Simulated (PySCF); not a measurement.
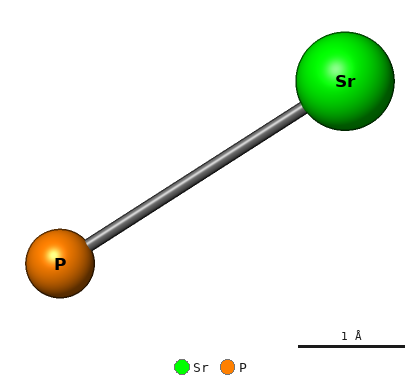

A diatomic species, drawn at its PBE0/3-21G (UKS) bond length. State: neutral, quartet. Singly occupied orbitals: π↑↑ σ↑. Program: PySCF 2.14.0; non-relativistic.

Give the equilibrium distance, the harmonic wavenumber and the dissociation energy to ground-configuration atoms with HF/3-21G (ROHF); MP2/3-21G (ROHF); PBE/3-21G (UKS); PBE0/3-21G (UKS); SCS-MP2/3-21G (ROHF).

The species is SrP.

```tsv
level	r_e (Å)	ω_e (cm⁻¹)	D_e (eV)
HF/3-21G (ROHF)	3.227	204	0.03
MP2/3-21G (ROHF)	3.283	183	0.25
PBE/3-21G (UKS)	3.274	167	0.87
PBE0/3-21G (UKS)	3.252	174	0.78
SCS-MP2/3-21G (ROHF)	3.290	180	0.20
```
